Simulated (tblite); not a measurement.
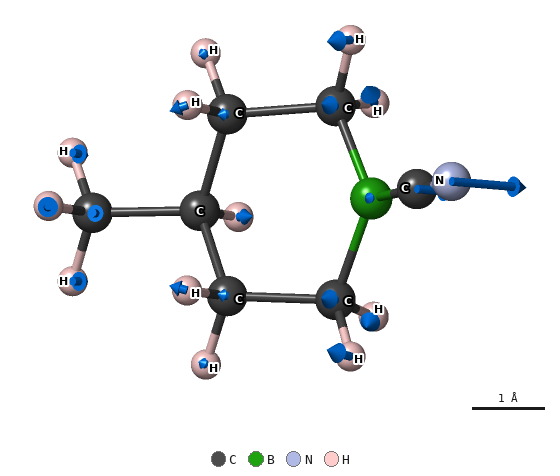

This is a relaxation of C$_{7}$H$_{12}$BN. The starting structure is drawn; blue arrows show the displacements, at their true length. The two geometries are superimposed by the best rigid fit.

Style: ball-and-stick. Shown at a tilt.

Computed with GFN2-xTB geometry optimisation, gas phase (tblite). 

> Which element moves most?

Nitrogen: up to 1.38 Å, against 0.73 Å for carbon.

> What did the optimiser do to the structure, and how much energy did it gain?

The largest move after the best rigid fit is that of the N atom, 1.38 Å. Largest moves by element: N 1.38 Å, C 0.73 Å, H 0.50 Å, B 0.12 Å. Some distances before and after: C–C 1.559 → 1.530 Å, B–C 1.596 → 1.572 Å, C–H 1.115 → 1.093 Å, C–N 1.160 → 1.150 Å. Bond angles that change, for instance: B–C–C 109.5° → 114.1°, H–C–H 109.3° → 104.9°, C–B–C 116.3° → 120.1°. Among other motions, torsion angles change about B–C by about 35°, B–C by about 35°. After 81 geometry steps the energy has fallen by 0.248 eV. The run took 0.47 s on 1 thread of Intel(R) Xeon(R) 6975P-C, with other jobs on the host.
